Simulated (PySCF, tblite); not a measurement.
# BF2GeH3Si: diradical character

What do calculations give for the diradical character of BF2GeH3Si (`FB(F)[Si][GeH3]`)?

Computed with tblite 0.8.0 and PySCF 2.14.0 and routines of our own; the level stands in each step. Atoms count from 0.

### Step 1. The starting structure

8 atoms, charge 0, high-spin multiplicity 3; geometry from: distance geometry.

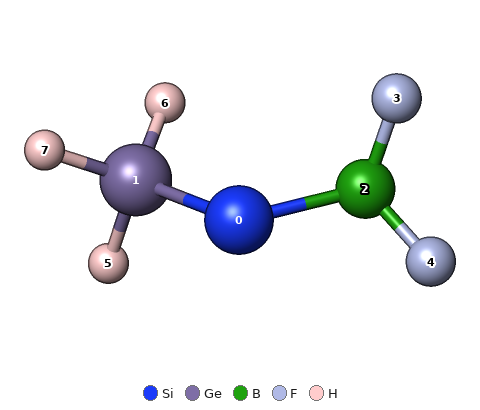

The starting geometry (silicon blue, germanium purple, boron green, fluorine light blue, hydrogen pink).

### Step 2. Optimising the geometry with GFN2-xTB, multiplicity 3

What the job is given:

```
{"job": {"kind": "relax", "method": "GFN2-xTB"}, "charge": 0, "multiplicity": 3}
Si     0.491000     0.151400     1.049200
Ge    -1.547700    -0.259800     0.124800
B      1.958400     0.221700    -0.229800
F      2.245700     1.519600    -0.822200
F      3.148100    -0.506100     0.189900
H     -1.963100    -1.756400     0.283500
H     -1.695800     0.097200    -1.352200
H     -2.636600     0.532300     0.912200
```

The run is started by

```console
> OMP_NUM_THREADS=1 python exch_run.py task.json out
```

One launch serves the whole session: the jobs run in the order shown.

Output:

```text
step      E/eV     max force
  0    -430.96497    3.176
  1    -431.32250    2.237
  2    -431.49910    3.403
  3    -431.63502    1.103
  4    -431.69127    0.776
  5    -431.78160    1.086
  6    -431.80039    0.669
  7    -431.82243    0.473
  8    -431.83438    0.516
  9    -431.84960    0.468
 10    -431.86039    0.348
 11    -431.87063    0.298
 12    -431.87863    0.326
 13    -431.88860    0.488
 14    -431.90458    0.570
 15    -431.92219    0.408
 16    -431.93344    0.325
 17    -431.93961    0.251
 18    -431.94600    0.261
 19    -431.95462    0.271
 20    -431.96479    0.358
 21    -431.97409    0.365
 22    -431.98145    0.270
 23    -431.98761    0.190
 24    -431.99182    0.288
 25    -431.99659    0.263
 26    -432.00277    0.255
 27    -432.01678    0.251
 28    -432.02436    0.324
 29    -432.03137    0.187
 30    -432.03615    0.248
 31    -432.03952    0.169
 32    -432.04198    0.157
 33    -432.04343    0.151
 34    -432.04492    0.162
 35    -432.04624    0.115
 36    -432.04751    0.131
 37    -432.04844    0.080
 38    -432.04886    0.057
 39    -432.04904    0.050
 40    -432.04918    0.044
 41    -432.04935    0.044
 42    -432.04949    0.038
 43    -432.04956    0.022
 44    -432.04959    0.015
```

The steps of the relaxation: (not every step is listed)

```csv
step,energy from step 0 (eV),largest force (eV/Å)
0,0.0000,3.1757
1,-0.3575,2.2366
2,-0.5341,3.4030
3,-0.6701,1.1026
4,-0.7263,0.7762
5,-0.8166,1.0856
6,-0.8354,0.6694
7,-0.8575,0.4726
8,-0.8694,0.5163
11,-0.9057,0.2979
14,-0.9396,0.5701
17,-0.9746,0.2509
20,-0.9998,0.3576
23,-1.0226,0.1896
26,-1.0378,0.2554
29,-1.0664,0.1868
32,-1.0770,0.1566
35,-1.0813,0.1147
38,-1.0839,0.0574
39,-1.0841,0.0502
40,-1.0842,0.0437
41,-1.0844,0.0437
42,-1.0845,0.0384
43,-1.0846,0.0216
44,-1.0846,0.0152
```

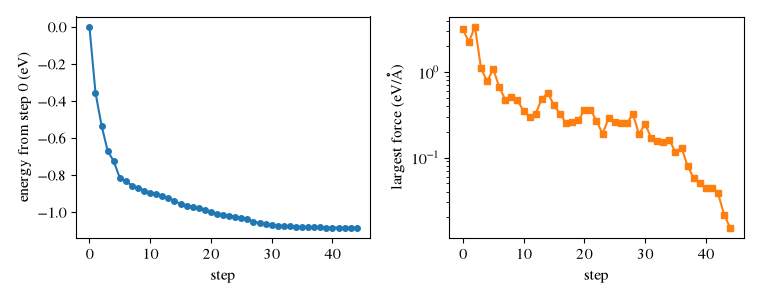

Energy and largest force along the relaxation.

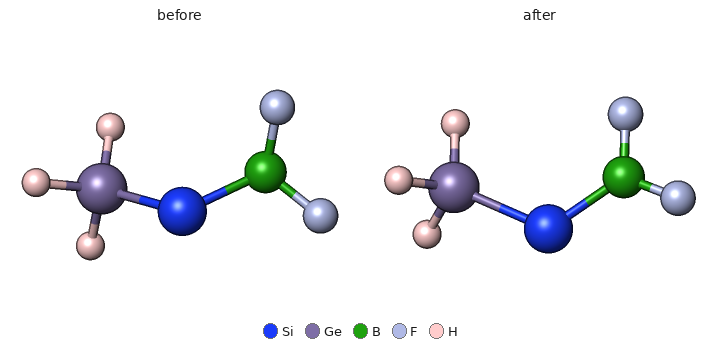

The geometry before (left) and after (right).

Distances of close pairs at the start and the end, largest changes first:

```
   bond  before (Å)  after (Å)  change (Å)
  B2–F4       1.456      1.332      -0.124
  B2–F3       1.455      1.337      -0.118
Si0–Ge1       2.276      2.355      +0.079
 Ge1–H5       1.561      1.505      -0.056
 Ge1–H7       1.560      1.506      -0.054
 Si0–B2       1.948      1.919      -0.029
 Ge1–H6       1.527      1.504      -0.023
```

The end geometry stands in the next job.

### Step 3. Geometry optimisation at PBE0-D3(BJ)/def2-SVP, multiplicity 3

What the job is given:

```
{"job": {"kind": "geom", "xc": "PBE0", "basis": "def2-SVP", "d3": "d3bj", "grid": 1, "mult": 3}, "charge": 0, "multiplicity": 3}
Si     0.630242    -0.506496     0.870532
Ge    -1.578956    -0.276086     0.087095
B      2.143159     0.303370     0.012125
F      1.993783     1.028398    -1.101432
F      3.406518     0.213910     0.424984
H     -2.320886    -1.582781     0.176242
H     -1.846990     0.200874    -1.313815
H     -2.408756     0.637534     0.950539
```

Output:

```text
step   0  E = -2591.73909800  max force = 0.031691
step   1  E = -2591.74511218  max force = 0.011483
step   2  E = -2591.74592484  max force = 0.004231
step   3  E = -2591.74606258  max force = 0.003145
step   4  E = -2591.74608474  max force = 0.001168
step   5  E = -2591.74610058  max force = 0.001476
step   6  E = -2591.74610369  max force = 0.002171
step   7  E = -2591.74610904  max force = 0.001090
step   8  E = -2591.74611365  max force = 0.000434
optimisation converged
```

It took 68 s on 1 thread of Arm Neoverse V1, shared host; peak memory 0.43 GiB.

Relaxation path:

```csv
step,energy from step 0 (eV),largest force component (eV/Å)
0,0.0000,1.6296
1,-0.1637,0.5905
2,-0.1858,0.2176
3,-0.1895,0.1617
4,-0.1901,0.0601
5,-0.1905,0.0759
6,-0.1906,0.1116
7,-0.1908,0.0561
8,-0.1909,0.0223
```

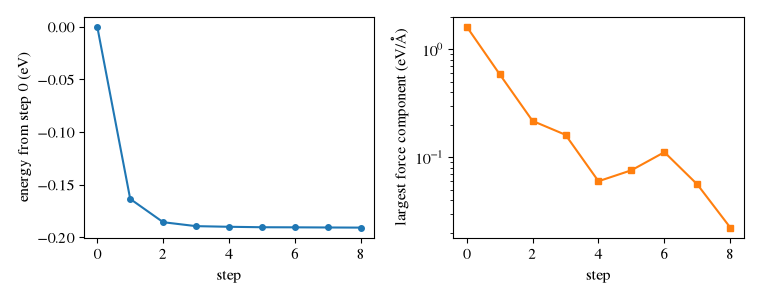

Energy and largest force along the relaxation.

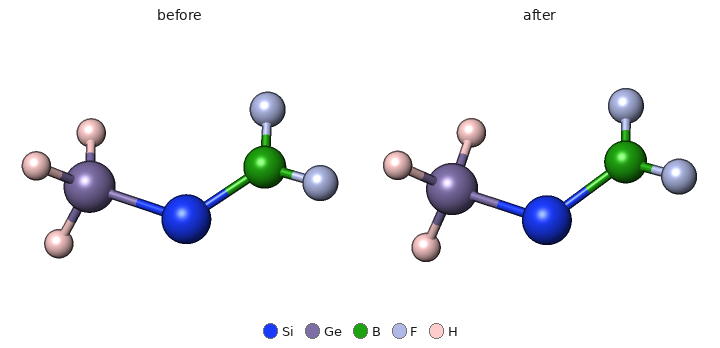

Before and after, at one scale.

Distances of close pairs at the start and the end, largest changes first:

```csv
bond,before (Å),after (Å),change (Å)
Si0–B2,1.919,1.998,+0.079
Ge1–H6,1.504,1.542,+0.038
Ge1–H7,1.506,1.540,+0.034
Ge1–H5,1.505,1.538,+0.033
Si0–Ge1,2.355,2.375,+0.020
B2–F3,1.337,1.322,-0.015
B2–F4,1.332,1.319,-0.013
```

The final coordinates are the input of the step that follows.

| at the end point | value |
| --- | --- |
| point group (found at 0.08 Å tolerance) | C1 |
| dipole moment (D) | n/a |
| ⟨S²⟩ | 2.005 |

### Step 4. Relaxing the molecule at PBE0-D3(BJ)/def2-SVP, multiplicity 1 (broken symmetry allowed)

What the job is given:

```
{"job": {"kind": "geom", "xc": "PBE0", "basis": "def2-SVP", "d3": "d3bj", "grid": 1, "mult": 1, "from_first": true, "bs": true}, "charge": 0, "multiplicity": 1}
Si     0.582770    -0.515081     0.950843
Ge    -1.617540    -0.368743     0.067893
B      2.102232     0.414340     0.045708
F      1.896085     1.103623    -1.063533
F      3.337077     0.380232     0.508219
H     -2.288780    -1.752834     0.066393
H     -1.519659     0.160127    -1.377031
H     -2.474071     0.597060     0.907778
```

Output:

```text
step   0  E = -2591.73417500  max force = 0.001274
step   1  E = -2591.73419147  max force = 0.000506
step   2  E = -2591.73419931  max force = 0.000732
step   3  E = -2591.73420119  max force = 0.001188
step   4  E = -2591.73420517  max force = 0.000809
step   5  E = -2591.73420832  max force = 0.000526
step   6  E = -2591.73420903  max force = 0.000521
step   7  E = -2591.73421090  max force = 0.000294
optimisation converged
```

Run time: 70 s. Hardware: 1 thread of Arm Neoverse V1, shared host; peak memory 0.43 GiB.

Step by step:

```
step  energy from step 0 (eV)  largest force component (eV/Å)
   0                   0.0000                          0.0655
   1                  -0.0004                          0.0260
   2                  -0.0007                          0.0376
   3                  -0.0007                          0.0611
   4                  -0.0008                          0.0416
   5                  -0.0009                          0.0270
   6                  -0.0009                          0.0268
   7                  -0.0010                          0.0151
```

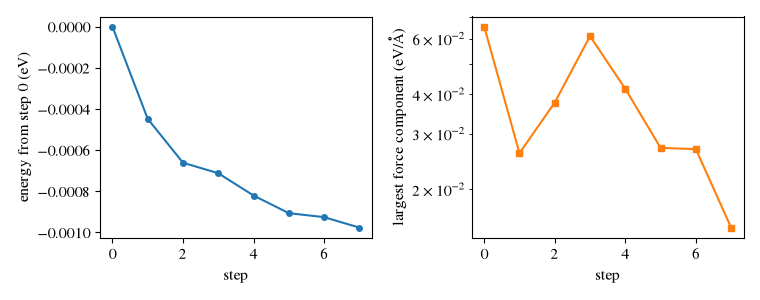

Energy and force, step by step.

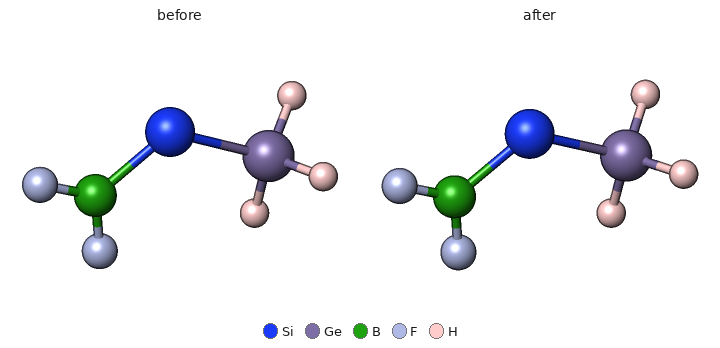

Before and after, at one scale.

Distances of close pairs at the start and the end, largest changes first:

```csv
bond,before (Å),after (Å),change (Å)
Si0–Ge1,2.375,2.378,+0.003
Si0–B2,1.998,1.996,-0.002
B2–F3,1.322,1.323,+0.001
Ge1–H7,1.540,1.540,-0.000
B2–F4,1.319,1.319,+0.000
Ge1–H6,1.542,1.542,+0.000
Ge1–H5,1.538,1.538,-0.000
```

The end geometry:

| atom | x (Å) | y (Å) | z (Å) |
| --- | --- | --- | --- |
| Si0 | 0.5660 | -0.4590 | 0.9793 |
| Ge1 | -1.6156 | -0.4042 | 0.0339 |
| B2 | 2.0954 | 0.4665 | 0.0912 |
| F3 | 1.8995 | 1.1491 | -1.0247 |
| F4 | 3.3248 | 0.4367 | 0.5693 |
| H5 | -2.2141 | -1.8209 | 0.0045 |
| H6 | -1.4964 | 0.1405 | -1.4038 |
| H7 | -2.5416 | 0.5101 | 0.8567 |

```csv
at the end point,value
point group (found at 0.08 Å tolerance),C1
dipole moment (D),n/a
⟨S²⟩,1.008
```

### Step 5. Diradical character: CASSCF and SC-NEVPT2/def2-SVP (2,2), geometry of multiplicity 3

The job, as its differences from that of step 4:

```diff
@@ -1,2 +1,2 @@
-{"job": {"kind": "geom", "xc": "PBE0", "basis": "def2-SVP", "d3": "d3bj", "grid": 1, "mult": 1, "from_first": true, "bs": true}, "charge": 0, "multiplicity": 1}
+{"job": {"kind": "cas", "basis": "def2-SVP", "active": "magnetic"}, "charge": 0, "high_spin_multiplicity": 3}
 Si     0.582770    -0.515081     0.950843
```

Method: CASSCF and SC-NEVPT2/def2-SVP spin states, gas phase.

Output:

```text
start orbitals: natural orbitals of the high-spin HF determinant (converged)
active space: 2 electrons in 2 orbitals, 35 closed; orbitals optimised for multiplicities 3 1
macro   0  E = -2589.1144070985  dE =  0.000e+00  |g| = 1.250e-01
macro   1  E = -2589.1180799125  dE = -3.673e-03  |g| = 3.725e-02
macro   2  E = -2589.1186137802  dE = -5.339e-04  |g| = 1.262e-02
macro   3  E = -2589.1186719760  dE = -5.820e-05  |g| = 6.230e-03
macro   4  E = -2589.1186936963  dE = -2.172e-05  |g| = 3.765e-03
macro   5  E = -2589.1186971147  dE = -3.418e-06  |g| = 2.221e-03
macro   6  E = -2589.1186976277  dE = -5.130e-07  |g| = 5.024e-04
macro   7  E = -2589.1186976599  dE = -3.225e-08  |g| = 1.076e-04
CASSCF converged, mean energy = -2589.1186976599
2S+1 = 3  root 0  E(CAS) = -2589.12968630  E(NEVPT2) = -2589.87095893  occupations 1.000 1.000
2S+1 = 1  root 0  E(CAS) = -2589.10770902  E(NEVPT2) = -2589.85384856  occupations 1.756 0.244
2S+1 = 1  root 1  E(CAS) = -2589.05722062  E(NEVPT2) = -2589.83376563  occupations 1.017 0.983
2S+1 = 1  root 2  E(CAS) = -2588.99706810  E(NEVPT2) = -2589.77514856  occupations 1.756 0.244
D(spin-spin) = 0.1688 cm-1, E/D = 0.225
D(spin-orbit) = 0.9814 cm-1, D(total) = 1.1500 cm-1, E/D = 0.033
```

Wall time 6 s (1 thread of Arm Neoverse V1, shared host); peak memory 0.43 GiB.

Key values:

```
                   quantity          value
                 J (CASSCF)      2412 cm⁻¹
                 J (NEVPT2)      1878 cm⁻¹
low less high spin (NEVPT2)  10.7 kcal/mol
         diradical index y0           0.24
               zero-field D     1.150 cm⁻¹
```

Mulliken spin populations of the high-spin state:

```csv
atom,value (e)
Si0,1.85
Ge1,0.05
B2,0.07
F3,0.01
F4,0.00
H5,0.00
H6,0.01
H7,0.01
```

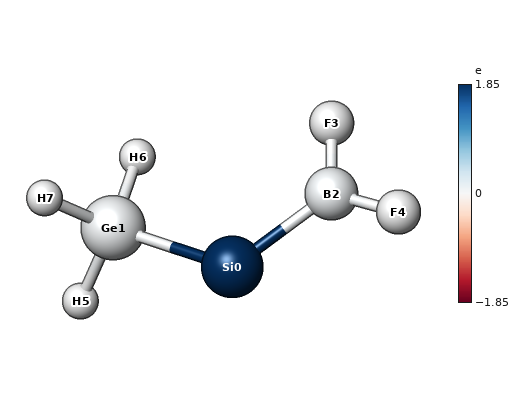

Mulliken spin populations of the high-spin state, as colours on the atoms.

The fields below are evaluated on a grid from the run's orbitals.

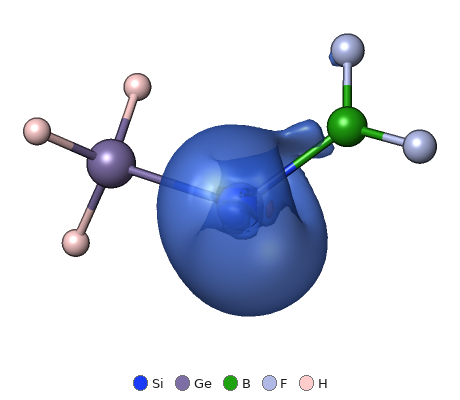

Spin density at ±0.05 e/Å³ (alpha excess blue, beta excess red).

### Step 6. Diradical character: CASSCF and SC-NEVPT2/def2-SVP (2,2), geometry of multiplicity 3

The job, as its differences from that of step 5:

```diff
@@ -1,2 +1,2 @@
-{"job": {"kind": "cas", "basis": "def2-SVP", "active": "magnetic"}, "charge": 0, "high_spin_multiplicity": 3}
+{"job": {"kind": "cas", "basis": "def2-SVP", "active": "natural", "max": 4, "thr": 0.006, "orbitals": "low"}, "charge": 0, "high_spin_multiplicity": 3}
 Si     0.582770    -0.515081     0.950843
```

Method: CASSCF and SC-NEVPT2/def2-SVP spin states, gas phase.

Output:

```text
start orbitals: natural orbitals of the high-spin HF determinant (converged)
active space: 2 electrons in 2 orbitals, 35 closed; orbitals optimised for multiplicities 1
macro   0  E = -2589.0958432067  dE =  0.000e+00  |g| = 2.496e-01
macro   1  E = -2589.1097581602  dE = -1.391e-02  |g| = 6.079e-02
macro   2  E = -2589.1125539303  dE = -2.796e-03  |g| = 3.880e-02
macro   3  E = -2589.1149867641  dE = -2.433e-03  |g| = 4.987e-02
macro   4  E = -2589.1158080416  dE = -8.213e-04  |g| = 3.113e-02
macro   5  E = -2589.1160643997  dE = -2.564e-04  |g| = 1.131e-02
macro   6  E = -2589.1160879282  dE = -2.353e-05  |g| = 6.326e-03
macro   7  E = -2589.1160936626  dE = -5.734e-06  |g| = 1.992e-03
macro   8  E = -2589.1160946585  dE = -9.959e-07  |g| = 1.003e-03
macro   9  E = -2589.1160950168  dE = -3.584e-07  |g| = 6.823e-04
macro  10  E = -2589.1160952446  dE = -2.278e-07  |g| = 6.520e-04
macro  11  E = -2589.1160955279  dE = -2.833e-07  |g| = 6.817e-04
macro  12  E = -2589.1160957285  dE = -2.006e-07  |g| = 5.028e-04
macro  13  E = -2589.1160958136  dE = -8.514e-08  |g| = 2.156e-04
CASSCF converged, mean energy = -2589.1160958136
2S+1 = 3  root 0  E(CAS) = -2589.04701637  E(NEVPT2) = -2589.82015931  occupations 1.000 1.000
2S+1 = 1  root 0  E(CAS) = -2589.11609581  E(NEVPT2) = -2589.85147351  occupations 1.885 0.115
2S+1 = 1  root 1  E(CAS) = -2588.87693486  E(NEVPT2) = -2589.78849046  occupations 1.003 0.997
2S+1 = 1  root 2  E(CAS) = -2588.75026437  E(NEVPT2) = -2589.68943463  occupations 1.885 0.115
D(spin-spin) = -0.3529 cm-1, E/D = 0.074
D(spin-orbit) = -0.1388 cm-1, D(total) = -0.2835 cm-1, E/D = 0.154
```

It took 3.7 s on 1 thread of Arm Neoverse V1, shared host; peak memory 0.43 GiB.

J and the spin gap of this run are not to be taken as properties: the orbitals were optimised for multiplicity 1 alone, so the other state lies too high.

### Step 7. Diradical character: HF/def2-SVP, geometry of multiplicity 3

The job, as its differences from that of step 6:

```diff
@@ -1,2 +1,2 @@
-{"job": {"kind": "cas", "basis": "def2-SVP", "active": "natural", "max": 4, "thr": 0.006, "orbitals": "low"}, "charge": 0, "high_spin_multiplicity": 3}
+{"job": {"kind": "bs", "xc": "HF", "basis": "def2-SVP", "rks": true, "grid": 1}, "charge": 0, "high_spin_multiplicity": 3}
 Si     0.582770    -0.515081     0.950843
```

Level: HF/def2-SVP high-spin, broken-symmetry and restricted single points, gas phase.

Output:

```text
high-spin state, multiplicity 3
final grid: 75496 points
cycle   1  E = -2589.0131430061  dE = -3.505e-01  |g| = 4.549e-01  |ddm| = 2.052e+00
cycle   2  E = -2589.1080928596  dE = -9.495e-02  |g| = 2.508e-01  |ddm| = 6.160e-01
cycle   3  E = -2589.1316176543  dE = -2.352e-02  |g| = 4.801e-02  |ddm| = 1.941e-01
cycle   4  E = -2589.1351598917  dE = -3.542e-03  |g| = 1.582e-02  |ddm| = 1.175e-01
cycle   5  E = -2589.1358038571  dE = -6.440e-04  |g| = 7.579e-03  |ddm| = 4.796e-02
cycle   6  E = -2589.1359903772  dE = -1.865e-04  |g| = 3.616e-03  |ddm| = 2.839e-02
cycle   7  E = -2589.1360263122  dE = -3.593e-05  |g| = 1.721e-03  |ddm| = 1.267e-02
cycle   8  E = -2589.1360358173  dE = -9.505e-06  |g| = 5.740e-04  |ddm| = 8.331e-03
cycle   9  E = -2589.1360368141  dE = -9.969e-07  |g| = 2.048e-04  |ddm| = 2.815e-03
cycle  10  E = -2589.1360369369  dE = -1.228e-07  |g| = 9.210e-05  |ddm| = 9.418e-04
cycle  11  E = -2589.1360369648  dE = -2.780e-08  |g| = 3.934e-05  |ddm| = 4.761e-04
cycle  12  E = -2589.1360369693  dE = -4.544e-09  |g| = 1.840e-05  |ddm| = 1.769e-04
converged SCF energy = -2589.1360369693

broken-symmetry state, M_S = 0, start: spins of the second site flipped
final grid: 37024 points
cycle   1  E = -2589.1180279947  dE = -1.122e-02  |g| = 3.501e-02  |ddm| = 1.974e-01
cycle   2  E = -2589.1206917928  dE = -2.664e-03  |g| = 1.779e-02  |ddm| = 8.930e-02
cycle   3  E = -2589.1219786655  dE = -1.287e-03  |g| = 6.697e-03  |ddm| = 8.251e-02
cycle   4  E = -2589.1222417743  dE = -2.631e-04  |g| = 3.035e-03  |ddm| = 3.614e-02
cycle   5  E = -2589.1222909902  dE = -4.922e-05  |g| = 1.508e-03  |ddm| = 1.599e-02
cycle   6  E = -2589.1223024238  dE = -1.143e-05  |g| = 9.703e-04  |ddm| = 6.742e-03
cycle   7  E = -2589.1223094153  dE = -6.992e-06  |g| = 7.130e-04  |ddm| = 5.730e-03
cycle   8  E = -2589.1223141762  dE = -4.761e-06  |g| = 6.308e-04  |ddm| = 4.692e-03
cycle   9  E = -2589.1223198073  dE = -5.631e-06  |g| = 5.676e-04  |ddm| = 6.205e-03
cycle  10  E = -2589.1223287415  dE = -8.934e-06  |g| = 4.594e-04  |ddm| = 1.170e-02
cycle  11  E = -2589.1223380236  dE = -9.282e-06  |g| = 3.079e-04  |ddm| = 1.767e-02
cycle  12  E = -2589.1223417301  dE = -3.707e-06  |g| = 1.722e-04  |ddm| = 1.322e-02
cycle  13  E = -2589.1223426232  dE = -8.931e-07  |g| = 6.291e-05  |ddm| = 7.985e-03
cycle  14  E = -2589.1223426781  dE = -5.485e-08  |g| = 2.952e-05  |ddm| = 2.003e-03
cycle  15  E = -2589.1223426816  dE = -3.480e-09  |g| = 1.861e-05  |ddm| = 2.919e-04
converged SCF energy = -2589.1223426816

<S^2> high spin = 2.0122, broken symmetry = 0.9271
E(HS) - E(BS) = -3005.55 cm-1
J_noodleman = 3005.55 cm-1
J_unprojected = 1502.77 cm-1
J_yamaguchi = 2769.71 cm-1

restricted closed-shell singlet
final grid: 37024 points
cycle   1  E = -2589.0956606001  dE = -1.063e-02  |g| = 3.192e-02  |ddm| = 3.616e-01
cycle   2  E = -2589.0961042197  dE = -4.436e-04  |g| = 9.019e-03  |ddm| = 7.311e-02
cycle   3  E = -2589.0961604709  dE = -5.625e-05  |g| = 4.156e-03  |ddm| = 2.229e-02
cycle   4  E = -2589.0961726993  dE = -1.223e-05  |g| = 1.596e-03  |ddm| = 1.157e-02
cycle   5  E = -2589.0961749708  dE = -2.272e-06  |g| = 5.756e-04  |ddm| = 4.998e-03
cycle   6  E = -2589.0961758736  dE = -9.028e-07  |g| = 3.700e-04  |ddm| = 3.193e-03
cycle   7  E = -2589.0961764982  dE = -6.246e-07  |g| = 2.956e-04  |ddm| = 2.295e-03
cycle   8  E = -2589.0961771615  dE = -6.633e-07  |g| = 2.128e-04  |ddm| = 2.991e-03
cycle   9  E = -2589.0961776483  dE = -4.867e-07  |g| = 1.068e-04  |ddm| = 3.646e-03
cycle  10  E = -2589.0961777681  dE = -1.199e-07  |g| = 2.830e-05  |ddm| = 2.414e-03
cycle  11  E = -2589.0961777727  dE = -4.626e-09  |g| = 5.974e-06  |ddm| = 5.133e-04
converged SCF energy = -2589.0961777727
```

It took 4.3 s on 1 thread of Arm Neoverse V1, shared host; peak memory 0.43 GiB.

Key values:

```
                                                                           quantity          value
                                                                      J (Yamaguchi)      2770 cm⁻¹
                                                      low less high spin, projected  15.9 kcal/mol
closed shell less high spin (no spin gap: the broken-symmetry state lies far lower)  25.0 kcal/mol
```

(Part 1 of 4 ends here.)
